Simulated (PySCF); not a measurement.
```yaml
atoms:
  - { symbol: Te, position_ang: [0.0000, 0.0000, -0.4921] }
  - { symbol: Cl, position_ang: [0.0000, 0.0000, 1.8279] }
```

Core potentials replace the inner electrons of Te.

The calculation used PBE0/def2-TZVPP, non-relativistic Hamiltonian with scalar-relativistic core potentials where named, at a bond length of 2.320 Å in PySCF.

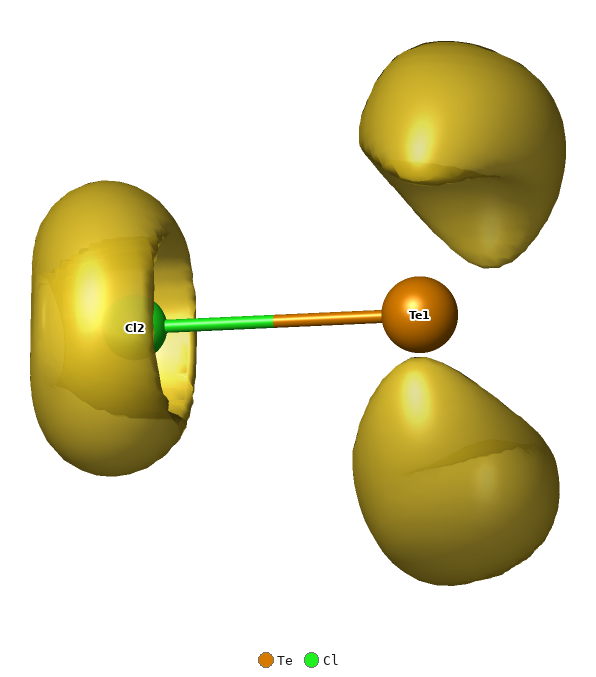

TeCl (doublet). Isosurface of the ELF at 0.85 (yellow), seen from one side. Only the valence region is drawn (cores and ρ < 0.01 e/Å³ removed).

**Describe the localisation domains.**

The ELF exceeds this value in one ring or bowl of non-bonding electrons around Cl and two lobes on Te, pointing away from the bonds (non-bonding electrons).

Values along some short contacts:
Te–Cl (2.32 Å): the ELF peaks at about 0.80 between the atoms; a shared but strongly polarised pair.
